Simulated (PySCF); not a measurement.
## Run report: C₈H₇FO₂, NMR shielding calculation

System: C₈H₇FO₂, SMILES COC(=O)c1ccc(F)cc1.
Method: GIAO WP04/pcSseg-2 NMR shielding, non-relativistic, gas phase (PySCF 2.14.0).

The geometry comes from this level: PBE0-D3(BJ)/def2-SVP. Figures and captions count atoms from 1; the log counts them from 0 in places.

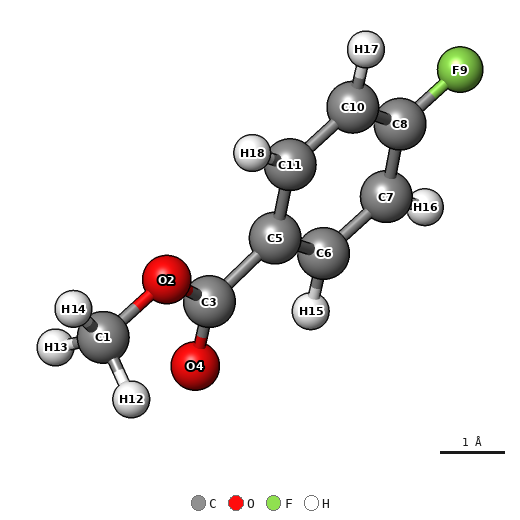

*The structure (ball-and-stick view, seen at a tilt; atoms are numbered from 1 in the order of the input).*

Bond lengths as drawn: C–C 1.39 to 1.48 Å, C–F 1.33 Å, C–H 1.09 to 1.10 Å and C–O 1.21 to 1.42 Å.

Input
```
{"job": {"kind": "nmr", "xc": "WP04", "basis": "pcSseg-2", "pop": false}, "charge": 0, "multiplicity": 1}
C      3.364662    -0.707664    -0.165027
O      1.980427    -0.688114     0.130333
C      1.259988     0.238718    -0.512825
O      1.737978     1.013213    -1.303788
C     -0.177031     0.199661    -0.141571
C     -1.038534     1.112800    -0.759870
C     -2.391924     1.128539    -0.448217
C     -2.870586     0.219546     0.490605
F     -4.163749     0.231798     0.796211
C     -2.036602    -0.700008     1.118957
C     -0.684185    -0.705742     0.797390
H      3.840607     0.240795     0.125699
H      3.534713    -0.862264    -1.240641
H      3.791322    -1.537073     0.411019
H     -0.618870     1.809502    -1.488298
H     -3.083764     1.830830    -0.916260
H     -2.458787    -1.393915     1.847790
H     -0.007223    -1.415362     1.274507
```

The first line tells a small driver script what to run in PySCF; the rest is the geometry in Å.

Launched with:
```bash
OMP_NUM_THREADS=2 python <driver script> task.json out
```

Output
```
coarse grid: 16288 points
cycle   1  E = -571.3092369241  dE =  1.893e+00  |g| = 1.473e+00  |ddm| = 3.932e+00
cycle   2  E = -570.3760292991  dE =  9.332e-01  |g| = 2.617e+00  |ddm| = 3.990e+00
cycle   3  E = -571.6034908351  dE = -1.227e+00  |g| = 5.855e-01  |ddm| = 3.328e+00
cycle   4  E = -571.6656064050  dE = -6.212e-02  |g| = 2.137e-01  |ddm| = 5.069e-01
cycle   5  E = -571.6721948002  dE = -6.588e-03  |g| = 8.035e-02  |ddm| = 1.685e-01
cycle   6  E = -571.6735623297  dE = -1.368e-03  |g| = 1.827e-02  |ddm| = 7.582e-02
cycle   7  E = -571.6736259089  dE = -6.358e-05  |g| = 8.900e-03  |ddm| = 1.935e-02
cycle   8  E = -571.6736465904  dE = -2.068e-05  |g| = 2.072e-03  |ddm| = 7.819e-03
cycle   9  E = -571.6736474935  dE = -9.031e-07  |g| = 7.075e-04  |ddm| = 2.000e-03
final grid: 161288 points
cycle  10  E = -571.6771303733  dE = -2.145e-04  |g| = 1.022e-02  |ddm| = 1.217e-01
cycle  11  E = -571.6771069909  dE =  2.338e-05  |g| = 1.507e-02  |ddm| = 1.840e-02
cycle  12  E = -571.6771518572  dE = -4.487e-05  |g| = 2.636e-03  |ddm| = 1.053e-02
cycle  13  E = -571.6771529097  dE = -1.053e-06  |g| = 9.668e-04  |ddm| = 2.551e-03
cycle  14  E = -571.6771530142  dE = -1.045e-07  |g| = 5.791e-04  |ddm| = 8.631e-04
cycle  15  E = -571.6771530761  dE = -6.188e-08  |g| = 9.268e-05  |ddm| = 4.149e-04
cycle  16  E = -571.6771530777  dE = -1.637e-09  |g| = 3.533e-05  |ddm| = 9.340e-05
cycle  17  E = -571.6771530780  dE = -2.785e-10  |g| = 1.028e-05  |ddm| = 3.239e-05
```

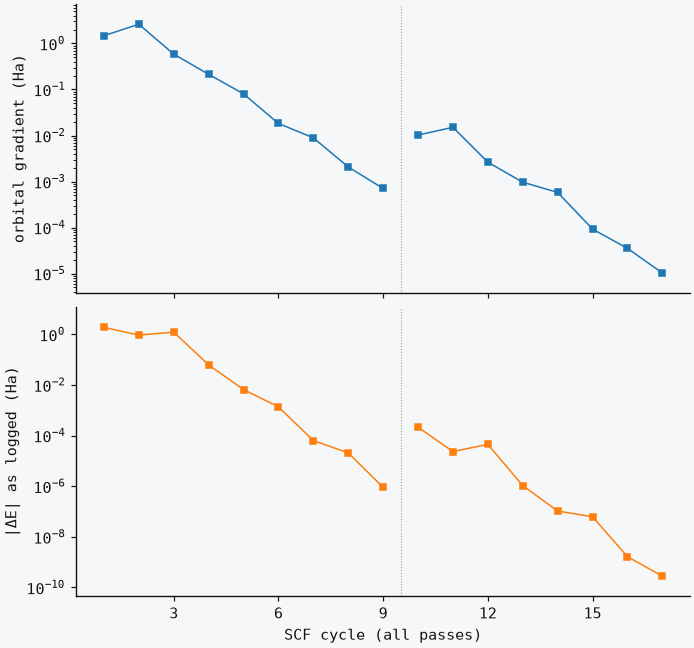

*Convergence of the self-consistent field: orbital gradient and size of the energy change against the SCF cycle. The dotted line marks the change from a coarse to the final integration grid.*

The first 9 cycles use a coarse grid, the final grid takes over at cycle 10, and the field converges after 17 cycles in all.

```
converged SCF energy = -571.6771530780

GIAO shielding tensors (ppm)
atom      isotropic    diamagn.    paramagn.     s11        s22        s33       span
  0 C      115.823     234.846    -119.023     86.754     98.535    162.180     75.426
  1 O      140.769     399.179    -258.409    -34.398    228.307    228.399    262.797
  2 C       -2.679     258.353    -261.032    -99.770     39.392     52.342    152.112
  3 O      -78.495     396.963    -475.458   -335.066   -225.420    325.002    660.068
  4 C       36.093     255.445    -219.353    -57.309     20.805    144.782    202.091
  5 C       27.857     256.772    -228.915    -81.985      3.969    161.586    243.571
  6 C       47.961     254.327    -206.366    -39.548     30.378    153.053    192.601
  7 C       -7.787     254.893    -262.680   -100.019      8.945     67.715    167.734
  8 F      284.993     473.371    -188.378    202.447    283.832    368.700    166.253
  9 C       48.655     254.802    -206.147    -38.785     31.567    153.184    191.969
 10 C       30.172     258.337    -228.165    -73.857      4.487    159.887    233.744
 11 H       27.842      27.941      -0.099     24.666     25.701     33.159      8.494
 12 H       27.711      27.954      -0.242     24.443     25.804     32.887      8.445
 13 H       28.124      27.751       0.373     24.425     27.012     32.935      8.510
 14 H       23.287      33.095      -9.808     19.283     22.270     28.307      9.024
 15 H       24.597      28.268      -3.671     21.256     24.567     27.969      6.713
 16 H       24.663      29.320      -4.657     21.302     24.592     28.096      6.794
 17 H       23.575      34.446     -10.871     19.213     22.349     29.163      9.950
```

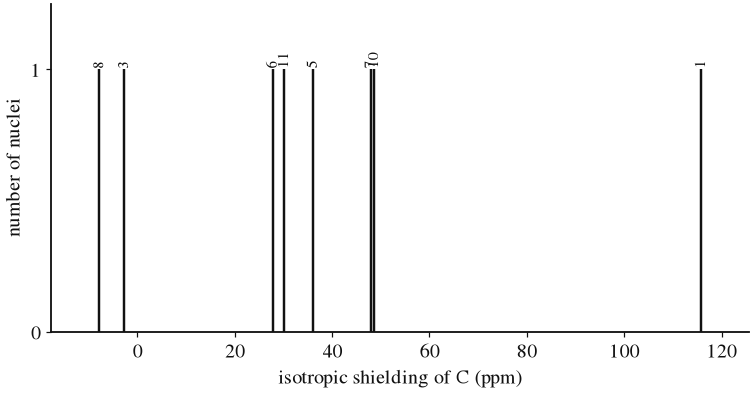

*Isotropic shieldings of the carbon nuclei in this fixed geometry, labelled by atom number; shielding grows to the right, so chemical shift grows to the left.*

The least shielded is C8 (−7.8 ppm), the most shielded C1 (115.8 ppm).

Results in brief

- outcome: converged
- total energy: −571.677153 hartree
- HOMO: −8.66 eV
- LUMO: −3.57 eV
- dipole moment: 1.88 D
- isotropic shielding, C: −7.8 to 115.8 ppm
- isotropic shielding, O: −78.5 to 140.8 ppm
- isotropic shielding, F: 285.0 ppm
- isotropic shielding, H: 23.3 to 28.1 ppm
- hardware: 2 CPU threads, shared host
- wall time: 2.1 min (CPU time 4.6 min)
- peak memory: 3.6 GiB

Hardware: 2 threads of Intel Xeon Platinum 8488C. The machine was shared with other jobs.
